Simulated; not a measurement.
## Ti(0001) with 2 thermally displaced layers, 2x2: scattering by thermal displacements

How much do lattice vibrations at 80 K scatter the electrons of Ti? Layers with random displacements are laid between perfect leads, and the resistance is followed against their length.

Main program and level: unnamed code; plane-wave DFT, PBE, PAW files; ballistic transport by layer matching (Landauer), zero bias; PAW set soft_1.

## 1. Starting point

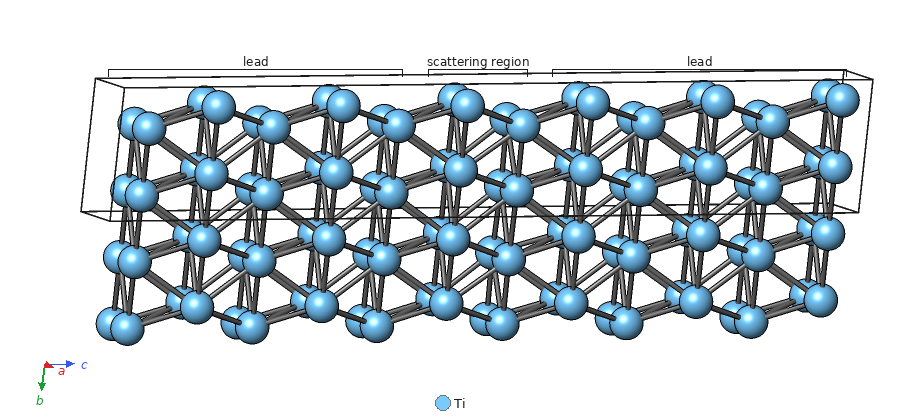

Start, viewed from the side, with the c axis across the page; titanium blue. 1×2×1 cells are drawn.

The cell holds 48 atoms: 48 Ti. Cell: a = 5.900 Å, b = 5.900 Å, c = 28.116 Å, α = 90.0°, β = 90.0°, γ = 120.0°. It derives from Ti. Regions: lead, 40 atoms (40 Ti); scattering region, 8 atoms (8 Ti). The structure is stacked along c, and the current runs across the ab planes.

## 2. With 2 displaced layers

Each atom of 2 layers is moved at random, by amounts drawn from a normal law 0.0473 Å wide in each direction from the Debye model (420 K) at 80 K. The layers about the cell's end stay perfect and serve as the lead. Disorder leaves little or no symmetry, which makes such runs dear. Energies from -0.05 to 0.05 eV in steps of 0.05 eV are too few for the program's thermal sum, so it prints no conductance; for a metal the transmission near the Fermi level serves, at a fraction of the cost.

File input.yaml:

```yaml
crystal:
  lattice:
    - [5.9, 0.0, 0.0]
    - [-2.95, 5.1095498823, 0.0]
    - [0.0, 0.0, 28.116]
  atoms:
    - { symbol: Ti, position: [0.1666666667, 0.3333333333, 0.0416666667] }
    - { symbol: Ti, position: [0.1666666667, 0.8333333333, 0.0416666667] }
    - { symbol: Ti, position: [0.6666666667, 0.3333333333, 0.0416666667] }
    - { symbol: Ti, position: [0.6666666667, 0.8333333333, 0.0416666667] }
    - { symbol: Ti, position: [0.3333333333, 0.1666666667, 0.125] }
    - { symbol: Ti, position: [0.3333333333, 0.6666666667, 0.125] }
    - { symbol: Ti, position: [0.8333333333, 0.1666666667, 0.125] }
    - { symbol: Ti, position: [0.8333333333, 0.6666666667, 0.125] }
    - { symbol: Ti, position: [0.1666666667, 0.3333333333, 0.2083333333] }
    - { symbol: Ti, position: [0.1666666667, 0.8333333333, 0.2083333333] }
    - { symbol: Ti, position: [0.6666666667, 0.3333333333, 0.2083333333] }
    - { symbol: Ti, position: [0.6666666667, 0.8333333333, 0.2083333333] }
    - { symbol: Ti, position: [0.3333333333, 0.1666666667, 0.2916666667] }
    - { symbol: Ti, position: [0.3333333333, 0.6666666667, 0.2916666667] }
    - { symbol: Ti, position: [0.8333333333, 0.1666666667, 0.2916666667] }
    - { symbol: Ti, position: [0.8333333333, 0.6666666667, 0.2916666667] }
    - { symbol: Ti, position: [0.1666666667, 0.3333333333, 0.375] }
    - { symbol: Ti, position: [0.1666666667, 0.8333333333, 0.375] }
    - { symbol: Ti, position: [0.6666666667, 0.3333333333, 0.375] }
    - { symbol: Ti, position: [0.6666666667, 0.8333333333, 0.375] }
    - { symbol: Ti, position: [0.3337294688, 0.1654449157, 0.4594096986] }
    - { symbol: Ti, position: [0.331696483, 0.6617126131, 0.45894107] }
    - { symbol: Ti, position: [0.8481569241, 0.1754255954, 0.4571505579] }
    - { symbol: Ti, position: [0.8203160665, 0.6609024112, 0.4584027904] }
    - { symbol: Ti, position: [0.1470330696, 0.3313098732, 0.5395726507] }
    - { symbol: Ti, position: [0.1582849717, 0.8282998401, 0.5411350576] }
    - { symbol: Ti, position: [0.6747842989, 0.3429748536, 0.5414506371] }
    - { symbol: Ti, position: [0.6745351075, 0.8271813855, 0.5422574534] }
    - { symbol: Ti, position: [0.3333333333, 0.1666666667, 0.625] }
    - { symbol: Ti, position: [0.3333333333, 0.6666666667, 0.625] }
    - { symbol: Ti, position: [0.8333333333, 0.1666666667, 0.625] }
    - { symbol: Ti, position: [0.8333333333, 0.6666666667, 0.625] }
    - { symbol: Ti, position: [0.1666666667, 0.3333333333, 0.7083333333] }
    - { symbol: Ti, position: [0.1666666667, 0.8333333333, 0.7083333333] }
    - { symbol: Ti, position: [0.6666666667, 0.3333333333, 0.7083333333] }
    - { symbol: Ti, position: [0.6666666667, 0.8333333333, 0.7083333333] }
    - { symbol: Ti, position: [0.3333333333, 0.1666666667, 0.7916666667] }
    - { symbol: Ti, position: [0.3333333333, 0.6666666667, 0.7916666667] }
    - { symbol: Ti, position: [0.8333333333, 0.1666666667, 0.7916666667] }
    - { symbol: Ti, position: [0.8333333333, 0.6666666667, 0.7916666667] }
    - { symbol: Ti, position: [0.1666666667, 0.3333333333, 0.875] }
    - { symbol: Ti, position: [0.1666666667, 0.8333333333, 0.875] }
    - { symbol: Ti, position: [0.6666666667, 0.3333333333, 0.875] }
    - { symbol: Ti, position: [0.6666666667, 0.8333333333, 0.875] }
    - { symbol: Ti, position: [0.3333333333, 0.1666666667, 0.9583333333] }
    - { symbol: Ti, position: [0.3333333333, 0.6666666667, 0.9583333333] }
    - { symbol: Ti, position: [0.8333333333, 0.1666666667, 0.9583333333] }
    - { symbol: Ti, position: [0.8333333333, 0.6666666667, 0.9583333333] }
kpoints:
  mp_grid: { grid: [4, 4, 1] }
hamiltonian:
  xc: pbe
  pseudopotentials: { kind: paw, paw: { folder: soft_1 } }
scf:
  occupations: { method: fermi_dirac, width: 0.1 }
output:
  transmission: { leads: [[0, 8]], kmesh: [8, 8], e_range: [-0.05, 0.05], de: 0.05 }
  write_potential: true
  write_density: true
  volumetric_format: npy
  elf: true
```

Run with:

```console
$ dft run input.yaml --threads 4 --pin off --max-ram 15360MiB --backend cpu --events-out ev --progress --plain --runs-dir out
```

Numbers of over 12 decimals in the logs are rounded to 6 here.

Log:

```text
Engine: dft, aarch64-unknown-linux-gnu
Pseudopotentials: kind: paw
Pseudopotential: Ti, paw, valence charge 12, recommended cutoff 420 eV (normal), soft_1/Ti.paw
Functional definition: PBE
  parameter kappa = 0.804
  parameter beta = 0.066725
  exchange = pbe_x(kappa = kappa, mu = beta*pi^2/3)
  correlation = pbe_c(beta = beta)
Crystal: 48 atoms, lattice volume = 847.595 Å³
Basis set: ecut = 420 eV, 16425 PW (Γ)
Bands: 346, of which v1, the nominal top of the filled ones, is band 288 counted from 1 (287 counted from 0)
Symmetry: 1 space group operations
Space group: P1 (ITA 1), of the structure as read, at distance tolerance 9.5e-5 Å
k-points: 10 of 16 (time reversal used)
Non-local potential: Ti, projectors of the file, l = 0: 3, l = 1: 2, l = 2: 3, l = 3: 1
PAW form: soft (Blöchl's): semilocal exchange-correlation on the pseudo side does not see the compensation charge
PAW one-centre angular grid: Ti, 590 points (default); XC on 64 Gauss nodes
Initial density: superposition of atomic densities (chi_scale 0.1, normalization cell)
Initial wavefunctions: pseudopotential atomic-orbital guess
Functional: x = pbe(κ = 0.804, μ = 0.219515), c = pbe(β = 0.066725)
SCF iter   1: F=—  HF=-119994.317436 eV  |F-HF|=—  |Δ(HF+E_count)|=         —  Δρ=5.84e-2  dr2=3.12e1  ethr=3.10e-3  ⟨swp⟩=7.6  Hψ=12534  notcnv=0
preconditioner: auto → Kerker (q_TF=auto, 2.558 Å⁻¹)  [metal: Δε(μ)=0.079 eV  Ē_g=2.562 eV  σ=0.100 eV  W_gap=0.20  n_scr=268 (ndim 8)  ℏωp=17.7 eV  f_vac=0.000  D(μ)=42.17/eV (n_scr^D=380)]
SCF iter   2: F=—  HF=-119986.577071 eV  |F-HF|=—  |Δ(HF+E_count)|=    7.74e0  Δρ=2.60e-2  dr2=6.60e0  ethr=3.10e-3  ⟨swp⟩=2.1  Hψ=5397  notcnv=0
SCF iter   3: F=—  HF=-119984.790232 eV  |F-HF|=—  |Δ(HF+E_count)|=    1.79e0  Δρ=5.70e-3  dr2=2.23e-1  ethr=1.15e-3  ⟨swp⟩=2.4  Hψ=5301  notcnv=0
SCF iter   4: F=—  HF=-119984.789974 eV  |F-HF|=—  |Δ(HF+E_count)|=   2.57e-4  Δρ=9.67e-4  dr2=7.04e-3  ethr=3.87e-5  ⟨swp⟩=2.6  Hψ=4858  notcnv=0
SCF iter   5: F=—  HF=-119984.790102 eV  |F-HF|=—  |Δ(HF+E_count)|=   1.28e-4  Δρ=2.25e-4  dr2=6.04e-4  ethr=1.22e-6  ⟨swp⟩=2.0  Hψ=4653  notcnv=0
SCF iter   6: F=—  HF=-119984.790118 eV  |F-HF|=—  |Δ(HF+E_count)|=   1.55e-5  Δρ=5.76e-5  dr2=2.86e-5  ethr=1.05e-7  ⟨swp⟩=2.0  Hψ=4170  notcnv=0
SCF iter   7: F=—  HF=-119984.791375 eV  |F-HF|=—  |Δ(HF+E_count)|=   1.26e-3  Δρ=1.41e-5  dr2=2.13e-6  ethr=4.96e-9  ⟨swp⟩=2.0  Hψ=4540  notcnv=0
SCF iter   8: F=—  HF=-119984.791375 eV  |F-HF|=—  |Δ(HF+E_count)|=   1.73e-7  Δρ=4.67e-6  dr2=2.54e-7  ethr=3.69e-10  ⟨swp⟩=2.0  Hψ=4590  notcnv=0
SCF iter   9: F=-119984.791374 eV  HF=-119984.791374 eV  |F-HF|=7.06e-9  |Δ(HF+E_count)|=   1.93e-8  Δρ=9.57e-7  dr2=1.04e-8  ethr=1.74e-11  ⟨swp⟩=6.8  Hψ=7954  notcnv=0
SCF 1 converged in 9 iterations: F = -119984.791374 eV  dr2 = 1.04e-8
  greatest PAW one-centre occupation: 0.999 electrons in one spin orbital (limit 2), on the Ti atom at site 28 (counted from 0), in its partial waves of l = 0
transmission: 123 of 1190 steps passed
transmission: 246 of 1190 steps passed
[...]
transmission: 1190 of 1190 steps passed
SCF converged after 9 iterations
Free energy (F): -119984.791374 eV
Harris-Foulkes:  -119984.791374 eV  (|F-HF|=7.06e-9)
Internal energy: -119982.955291 eV  (E = F + TS)
E sigma→0 (E₀):  -119983.873333 eV
Entropy (-TS):   -1.836083 eV (-38.252 meV/atom)
Fermi energy:    13.010081 eV
--- Per-component energies (eV) ---
  E_band       = -7763.490644
  E_kinetic    = 13471.885506
  E_local      = -42354.800233  (includes V_loc(G=0)·N_el)
  E_nonlocal   = 2898.042689
  E_hartree    = 16765.566513
  E_xc         = -5568.459921
  E_vxc        = -6971.973596  (∫ρ·V_xc dr)
  E_paw        = -50018.686068  (= ΣΔE_a)
  E_vpaw       = -8337.764319  (= ΣTr[D̂ρ^β])
  E_aug_tail   = -0.003899  (compensation charges beyond the density's cutoff)
  E_ewald      = -55176.499879
  E_smearing   = -1.836083  (= −TS)
  E_closure    = 0.000000  (closes the sum)
  Σ components = -119984.791374   (vs F -119984.791374, Δ=0.00e0)
--- Band table (eV; the first three rows and the last of 10) ---
  k-point 0: bands = [... 284 lower, 13.5301, 13.5314, 13.5375, 13.6154, 13.6309, 13.6368, 13.6395, 13.6453, ... 54 higher]
  k-point 1: bands = [... 284 lower, 13.2582, 13.2638, 13.2732, 13.2755, 13.2883, 13.2892, 13.3207, 13.3291, ... 54 higher]
  k-point 2: bands = [... 284 lower, 12.7896, 12.7932, 12.8233, 12.8311, 12.8974, 12.9104, 12.9240, 12.9262, ... 54 higher]
  k-point 9: bands = [... 284 lower, 12.7884, 12.8001, 12.8159, 12.8248, 12.9062, 12.9143, 12.9233, 12.9274, ... 54 higher]
--- Transmission ---
  basis      : 253 plane waves across, 35 finite elements along
  points     : 34, standing for a mesh of 8 x 8
  energies   : 3 from -0.050000 to 0.050000 eV about the Fermi level, 0.050000 eV apart; the leads are filled to 0.000000 eV, and channels, transmission and decay are at 0.000000 eV
  crystal 0  : Ti8, at the sites [0, 8], period 4.6860 Å, over 23.43 Å; its Hamiltonian steps by up to 2.6 meV
    offset         : up to 0.0000 Å between an atom of the period and one for which it stands
    channels       : 2.656250e0 a spin
    conductance    : none, the energies end too early or step too widely for 300 K: set another output.transmission.e_range or a lower de, or, where they end at an eighth of basis.ecutwfc, a higher one
  junction   : crystal 0 to crystal 0, 0.70 to 24.13 Å
    transmission   : 2.554567e0 a spin
    conductance    : none, the energies end too early or step too widely for 300 K: set another output.transmission.e_range or a lower de, or, where they end at an eighth of basis.ecutwfc, a higher one
```

Elapsed: 7.6 min, on 4 threads of Arm Neoverse V2, shared host; peak memory 5.8 GiB.

Reading the cycles: dr2 is the Hartree energy of the density residual (eV), the measure of convergence; HF is the Harris–Foulkes estimate of the energy, which meets the free energy F at convergence.

Numbers from this step:

```
free energy                                    : -119984.7914 eV
energy at zero smearing                        : -119983.8733 eV
Fermi energy                                   : 13.01 eV
cell area                                      : 30.15 Å²
transmission per spin nearest the Fermi level  : 2.555
open channels per spin nearest the Fermi level : 2.656
step of the lead's potential                   : 2.6 meV
```

Per spin. Transmission, zone mean against energy, zero at the Fermi level:

| energy (eV) | transmission, zone mean |
| --- | --- |
| -0.0500 | 2.18 |
| 0.0000 | 2.55 |
| 0.0500 | 2.92 |

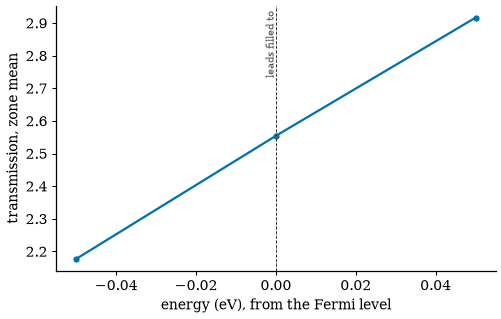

Transmission, zone mean, plotted against energy.

Per spin. The open channels, zone mean, lead by energy, zero at the Fermi level:

| energy (eV) | open channels, zone mean, lead |
| --- | --- |
| -0.0500 | 2.25 |
| 0.0000 | 2.66 |
| 0.0500 | 3.22 |

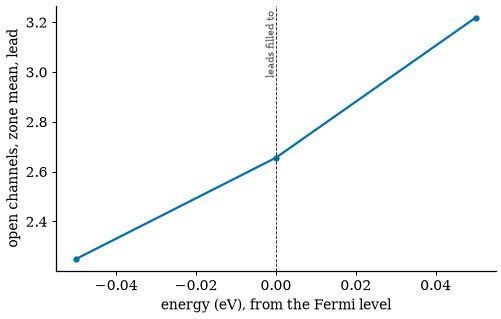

Open channels, zone mean, lead against energy.

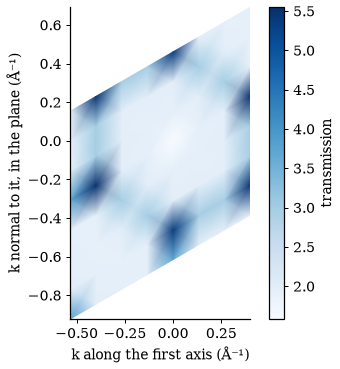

Transmission over k1 and k2. At 0.0000 eV from the Fermi level.

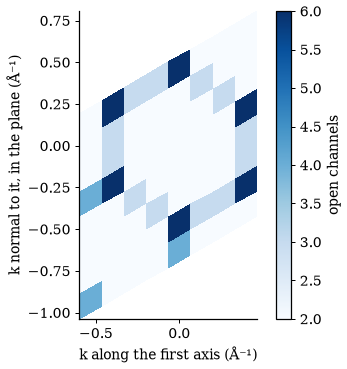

Open channels over k1 and k2. At 0.0000 eV from the Fermi level.

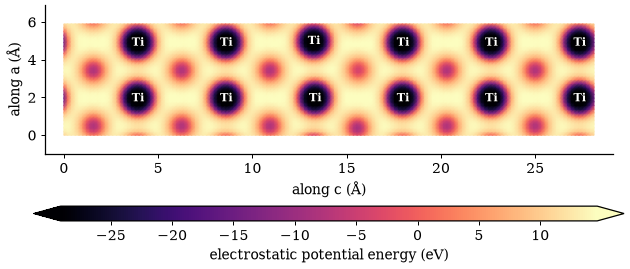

Electrostatic potential energy in the ca plane at fractional y = 0.165, with atoms of Ti within 0.2 Å of it. With pseudopotentials it is smooth inside the atoms' cores, unlike the true potential.

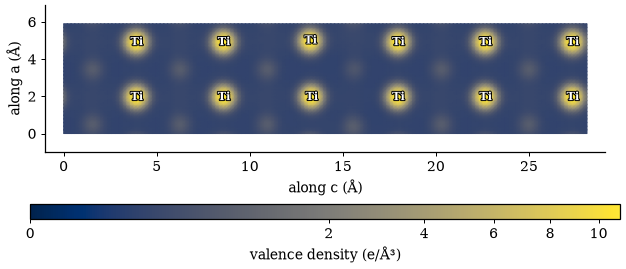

Valence density in the ca plane at fractional y = 0.165, with atoms of Ti within 0.2 Å of it. It is the smooth field of the valence electrons, not physical close to the nuclei. The colour scale is stretched toward low values.

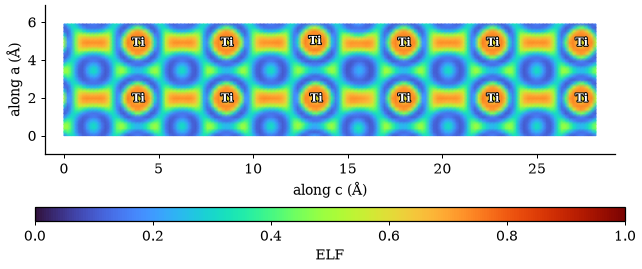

ELF in the ca plane at fractional y = 0.165, with atoms of Ti within 0.2 Å of it. It is the smooth field of the valence electrons, not physical close to the nuclei.

Over the solved energies the transmission per spin lies between 2.18 and 2.92, out of 2.71 channels of the lead on average (up to 3.22).

(Continued in part 2 of 2.)

[Logs are printed without paths, hosts, clocks, repeated set-up lines and the standing remarks that a program may print on its own settings, such as how far it seeks lower states.]

[Hosts, paths, dates, database ids (printed as entryN), source tags and the programs' standing remarks are cut or masked in the printed files.]
